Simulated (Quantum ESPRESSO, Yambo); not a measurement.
# A GW chain in Yambo: SnSeS (1T monolayer (Janus)), part 3 of 3

How does a plane-wave GW calculation on SnSeS (1T monolayer (Janus)) run from the first input to the gap?

Quantum ESPRESSO 7.5 and Yambo 5.3.0; PBE and many-body steps on it, plane waves. Known limits of the many-body steps: not at the basis limit; no spin-orbit coupling.

So far. Step 3 (Bands along the symmetry lines): The gap is 0.962 eV, −0.059 eV from the run before at this level. Step 4 (Empty states on the mesh, 6×6×1 mesh, 387 bands): On this mesh the gap is 0.962 eV.

### 6. Screening and self-energy, 6×6×1 mesh, 194 bands, screening to 142.9 eV

Now the one-shot GW correction: screening in the RPA, then the self-energy of the levels asked for.

This step: G0W0 on PBE, plane waves, norm-conserving pseudopotentials.

gw2.in

```
HF_and_locXC
gw0
dyson
ppa
em1d
rim_cut
rim_w
RandQpts= 3000000
RandGvec= 100 RL
CUTGeo= "slab z"
RandGvecW= 9 RL
EXXRLvcs= 104 Ry
VXCRLvcs= 416 Ry
Chimod= "HARTREE"
% BndsRnXp
 1 | 194 |
%
NGsBlkXp= 10.5 Ry
% LongDrXp
 1 | 1 | 0 |
%
% GbndRnge
 1 | 194 |
%
DysSolver= "n"
ExtendOut
PPAPntXp= 27.21138 eV
% QPkrange
 1 | 1 | 25 | 28 |
 4 | 4 | 25 | 28 |
%
```

Started as:

```bash
$ OMP_NUM_THREADS=1 mpirun -n 4 yambo -F gw2.in -J gw2 -C gw2 > gw2.log
```

The log of the run:

```text
 Yambo, version 5.3.0

 [02] CORE Variables Setup
 =========================

  [... cell, symmetries and grids as in the set-up ...]

  [02.05] Energies & Occupations
  ==============================

  [X] === General ===
  [X] Electronic Temperature                        :  0.000000  0.000000 [eV K]
  [X] Bosonic    Temperature                        :  0.000000  0.000000 [eV K]
  [X] Finite Temperature mode                       : no
  [X] El. density                                   :  0.27876E+24 [cm-3]
  [X] Fermi Level                                   : -0.454077 [eV]

  [X] === Gaps and Widths ===
  [X] Conduction Band Min                           :  0.961698 [eV]
  [X] Valence Band Max                              :  0.000000 [eV]
  [X] Filled Bands                                  :  26
  [X] Empty Bands                                   :    27   387
  [X] Direct Gap                                    :  1.358854 [eV]
  [X] Direct Gap localized at k                     :   4
  [X] Indirect Gap                                  :  0.961698 [eV]
  [X] Indirect Gap between kpts                     :   1   4
  [X] Last valence band width                       :  0.774653 [eV]
  [X] 1st conduction band width                     :  1.298098 [eV]

 [03] Transferred momenta grid and indexing
 ==========================================

 IBZ Q-points                                      :   7
 BZ  Q-points                                      :   36

 K/Q-points units:
 rlu = crystal or reduced units; cc = cartesian coordinates; iku = interal k-units

 Q [1]          [rlu]:  0.000000  0.000000  0.000000
 Q [2]          [rlu]: -0.23073E-16  0.16667       0.0000
 Q [3]          [rlu]: -0.46145E-16  0.33333       0.0000
 Q [4]          [rlu]:  0.69218E-16 -0.50000       0.0000
 Q [5]          [rlu]:  0.166667  0.166667  0.000000
 Q [6]          [rlu]:  0.166667  0.333333  0.000000
 Q [7]          [rlu]:  0.333333  0.333333  0.000000

 [04] Coloumb potential Random Integration (RIM)
 ===============================================

 Performing RIM of v_slab

  [04.01] RIM initialization
  ==========================

  * Diagonal components only detected *

  8 x (sBL volume)        :  0.043788 [a.u.]
  sBZ random points       :  3000000
  Points outside the sBZ  :  24001124
  RL volume               :  0.197045 [a.u.]
  Integrated volume       :  0.197036 [a.u.]

  [04.02] RIM integrals
  =====================

  Gamma point sphere radius             :  0.039649 [a.u.]
  Points outside the sphere             :  2398760
  [Int_sBZ(q=0) 1/q^2]*(Vol_sBZ)^(-1/3) =:  7.501586
                                 should be <:  7.795600

  Summary of Coulomb integrals for non-metallic bands |Q|[au] RIM/Bare

  Q [1] 0.100000E-4 0.962285 * Q [2] 0.168858 1.002944
  Q [5] 0.292471 1.025942 * Q [3] 0.337716 1.024230
  Q [6] 0.446756 1.017703 * Q [4] 0.506574 1.014875
  Q [7] 0.584941 1.011225
  Non-periodic chartesian directions : none
  Optical renormalization            :  28.34589 [au]
  Polarizability dimension           : length

 [05] Coloumb potential CutOffslab
 =================================

 Cut directionsZ
 Slab Cutoff:Z
 Symmetry test passed : yes

 [WARNING] [Xp] User bands 1-194 break level degeneracy

 [06] Dipoles
 ============

  [06.01] Setup: observables and procedures
  =========================================

  [WARNING] [x,Vnl] slows the Dipoles computation. To neglect it rename the ns.kb_pp file

 [07] Dynamic Dielectric Matrix (PPA)
 ====================================

 [WR./gw2//ndb.pp]---------------------------------------------------------------
  Brillouin Zone Q/K grids (IBZ/BZ)                :    7   36    7   36
  RL vectors                                       :  26593 [WF]
  Coulomb cutoff potential                         : slab z
  Electronic Temperature                           :  0.000000 [K]
  Bosonic    Temperature                           :  0.000000 [K]
  PPA    diel. fun.  energies                      : Perdew, Burke & Ernzerhof(X)+Perdew, Burke & Ernzerhof(C)
  wavefunctions                                    : Perdew, Burke & Ernzerhof(X)+Perdew, Burke & Ernzerhof(C)
  Global Gauge                                     : length
  X matrix size                                    :   689
  X band range                                     :    1  194
  X e/h energy range                               : -1.000000 -1.000000 [eV]
  X Time ordering                                  : R
  X Hxc Kernel                                     : HARTREE
  X Drude frequency                                :  0.000000  0.000000
  X poles                                          :  100.0000 [o/o]
  RL vectors in the sum                            :  26593
  [r,Vnl] included                                 : yes
  Field direction                                  :  0.707107E-5  0.707107E-5   0.00000
  BZ energy Double Grid                            : no
  BZ energy DbGd points                            : 0
  BZ Q point size factor                           : -1.000000
  X Optical Averaged directions                    : none

 [08] Local Exchange-Correlation + Non-Local Fock
 ================================================

 [VXC] Plane waves :  180431
 [EXS] Plane waves :  22635

 QP @ state[ 1 ] K range:  1  1
 QP @ state[ 1 ] b range:  25  28
 QP @ state[ 2 ] K range:   4   4
 QP @ state[ 2 ] b range:  25  28

 [xc] Functional : Perdew, Burke & Ernzerhof(X)+Perdew, Burke & Ernzerhof(C)
 [xc] LIBXC used to calculate xc functional
  PP Number of Atomic Species                      :  3
  NLCC RL compoments                               :  180431
  PP Number of Atomic Species                      :  3
  NLCC RL compoments                               :  180431

 [xc] E_xc :  -45.32148 [Ha]
      E_xc :  -90.64297 [Ry]

  Local XC kind (lXC) : Perdew, Burke & Ernzerhof(X)+Perdew, Burke & Ernzerhof(C)
  Non-Local XC kind (nlXC) : Hartree-Fock

  Corrections @ K [1] :  [eV]
 <25|nlXC|25> = -16.47535 -0.50592E-17 <25|lXC|25> = -14.45446  0.29910E-30
 <26|nlXC|26> = -16.47532 -0.10105E-17 <26|lXC|26> = -14.45446 -0.18882E-15
 <27|nlXC|27> = -9.590992 -0.24731E-17 <27|lXC|27> = -12.84622 -0.18882E-15
 <28|nlXC|28> = -7.241613  0.53826E-18 <28|lXC|28> = -11.27862 -0.18882E-15

  Corrections @ K [4] :  [eV]
 <25|nlXC|25> = -15.97521 -0.79337E-18 <25|lXC|25> = -13.16894  0.20062E-15
 <26|nlXC|26> = -16.20802 -0.15217E-16 <26|lXC|26> = -13.86663 -0.18882E-15
 <27|nlXC|27> = -9.381032 -0.87915E-18 <27|lXC|27> = -12.56505 -0.94408E-16
 <28|nlXC|28> = -6.750505 -0.50815E-20 <28|lXC|28> = -10.96964 -0.27142E-15

 [09] Dyson equation: Newton solver
 ==================================

  [09.01] RIM-W interpolation
  ===========================

  [WARNING] RIM-W works only for 2D semiconductors with slab cutoff
  Found compatible q grid: 2D
  q_min[ 1 ]:  0.16667      0.37624E-11   0.0000     [rlu]
   0.166667  0.083333  0.000000 [iku]
  q_min[ 2 ]:  0.23073E-16  0.16667       0.0000     [rlu]
   0.23073E-16  0.16667       0.0000     [iku]
  G-vectors :   9
  G-vectors loaded:   63
  Number of interpolated frequencies:  2

  Evaluating coefficients q = 0
  Evaluating coefficients q = 0

  [09.02] RIM-W integrals
  =======================

  8 x (sBL volume)        :  0.043788 [a.u.]
  sBZ random points       :  3000000
  Points outside the sBZ  :  24001124
  RL volume               :  0.197045 [a.u.]
  Integrated volume       :  0.197036 [a.u.]

  [09.03] RIM integrals
  =====================

  Comparison between head Wc = W - v averages: < Wc > [au] RIM-W/RIM

   < -Wc [Q = 1] > 0.316934E-1 0.354088E-4 * < -Wc [Q = 2] > 0.005296 0.005125
   < -Wc [Q = 3] > 0.101576E-2 0.997298E-3 * < -Wc [Q = 4] > 0.351835E-3 0.347969E-3
   < -Wc [Q = 5] > 0.001469 0.001439 * < -Wc [Q = 6] > 0.499101E-3 0.494213E-3
   < -Wc [Q = 7] > 0.243079E-3 0.241847E-3

  Comparison between head Wc = W - v averages: < Wc > [au] RIM-W/RIM

   < -Wc [G = 1,G`=0] > 0.316934E-1 0.354088E-4 * < -Wc [G = 2,G`=0] >-0.001830 0.000000
   < -Wc [G = 3,G`=0] >-0.001830 0.000000 * < -Wc [G = 4,G`=0] >-0.991718E-5  0.00000
   < -Wc [G = 5,G`=0] >-0.989971E-5  0.00000 * < -Wc [G = 6,G`=0] > 0.143801E-3  0.00000
   < -Wc [G = 7,G`=0] > 0.143782E-3  0.00000 * < -Wc [G = 8,G`=0] >-0.256013E-4  0.00000
   < -Wc [G = 9,G`=0] >-0.255998E-4  0.00000

 [10] G0W0 (W PPA)
 =================

 [  GW  ] Bands range     :    1  194
 [GW/PPA] G damping       :  0.100000 [eV]

 QP @ state[ 1 ] K range:  1  1
 QP @ state[ 1 ] b range:  25  28
 QP @ state[ 2 ] K range:   4   4
 QP @ state[ 2 ] b range:  25  28

  Sc/G bands                                       :    1  194
  Sc/G damping                                     :  0.100000 ev
  Sc bands terminator                              : no
  Sx RL components                                 :  22635

  QP @ state[ 1 ] K range                          :  1  1
  QP @ state[ 1 ] b range                          :  25  28
  QP @ state[ 2 ] K range                          :   4   4
  QP @ state[ 2 ] b range                          :  25  28
  GF energies kind                                 : Perdew, Burke & Ernzerhof(X)+Perdew, Burke & Ernzerhof(C)
  GF WF`s kind                                     : Perdew, Burke & Ernzerhof(X)+Perdew, Burke & Ernzerhof(C)
  Xs energies kind                                 : Perdew, Burke & Ernzerhof(X)+Perdew, Burke & Ernzerhof(C)
  Xs WF`s kind                                     : Perdew, Burke & Ernzerhof(X)+Perdew, Burke & Ernzerhof(C)

 [14] Game Over & Game summary
```

This step gave:

```
G0W0 gap on the points computed              : 2.155 eV
starting gap on the mesh                     : 0.9617 eV
k of the valence top                         : 0, 0, 0
k of the conduction bottom                   : 0, -0.5, 0
least direct G0W0 gap on the computed points : 2.655 eV
Z at the valence top                         : 0.7578
Z at the conduction bottom                   : 0.7705
```

The gap on the mesh goes from 0.96 eV to 2.16 eV, a correction of +1.19 eV. The start differs from the 1.02 eV found before because the two sample other k points.

Limits: finite bands, cutoff and mesh; no spin-orbit coupling. v1 is the top filled band, c1 the lowest empty one. Levels before and after the correction, in eV, zero at the valence-band top of each column:

```
           conduction bottom  valence top
Kohn-Sham               0.96         0.00
     G0W0               2.16         0.00
```

|  | level | energy (eV) |
| --- | --- | --- |
| Kohn-Sham | Γ v2-v1 | 0.000 |
| Kohn-Sham | Γ c1 | 1.644 |
| Kohn-Sham | Γ c2 | 3.277 |
| Kohn-Sham | (0 -0.5 0) v2 | -0.717 |
| Kohn-Sham | (0 -0.5 0) v1 | -0.397 |
| Kohn-Sham | (0 -0.5 0) c1 | 0.962 |
| Kohn-Sham | (0 -0.5 0) c2 | 4.259 |
| G0W0 | Γ v2-v1 | 0.000 |
| G0W0 | Γ c1 | 2.847 |
| G0W0 | Γ c2 | 4.379 |
| G0W0 | (0 -0.5 0) v2 | -0.951 |
| G0W0 | (0 -0.5 0) v1 | -0.500 |
| G0W0 | (0 -0.5 0) c1 | 2.155 |
| G0W0 | (0 -0.5 0) c2 | 5.392 |

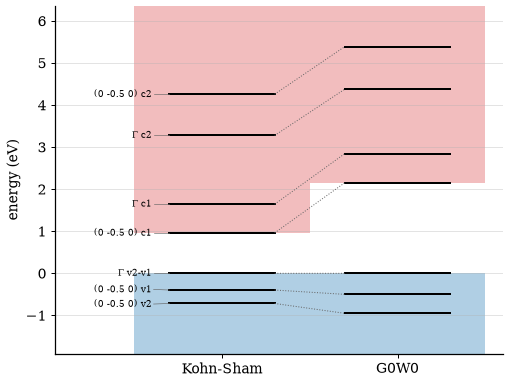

Levels before and after the correction. Shaded: valence and conduction bands.

### 7. Where the time went

Times are wall times on the hardware named with each run, good to a factor of about two.

```
                          step     time  memory (GiB)
                  ground state     48 s          0.95
bands along the symmetry lines     24 s          0.69
      empty states on the mesh  4.8 min           3.2
```

### 8. Summary of results

```yaml
pbe_gap: 0.96 eV, indirect
g0w0_gap_on_the_mesh: 2.16 eV
gw_settings: 6×6×1 mesh, 194 bands, screening to 142.9 eV, Godby-Needs plasmon pole
known_limits: not at the basis limit; no spin-orbit coupling
```

In words: G0W0 moves the gap on the mesh from 0.96 eV to 2.16 eV (+1.19 eV), with Z of 0.76 and 0.77 at the edges. Only 2 of the mesh's irreducible points were corrected, so a valley elsewhere could overtake. The dearest step here is «screening and self-energy». Bands and cutoff are finite, so the gap is not at the basis limit. The miss can reach some tenths of an eV and take either sign; the mesh is an error of its own. In the G0W0 run levels were corrected at 2 k points alone, so a gap called «on the mesh» is the least over those, and an edge elsewhere would be missed. The many-body steps are scalar-relativistic: spin-orbit coupling is not in them.

[Paths, hosts, dates, memory and timing lines, banners, echoed tables and standing remarks are left out of the program output.]

[Logs are printed without paths, hosts, clocks, repeated set-up lines and the standing remarks that a program may print on its own settings, such as how far it seeks lower states.]

[Runs of the session that timed out or met a known fault of the program may be left out.]

[Hosts, paths, dates, database ids (printed as entryN), source tags and the programs' standing remarks are cut or masked in the printed files.]
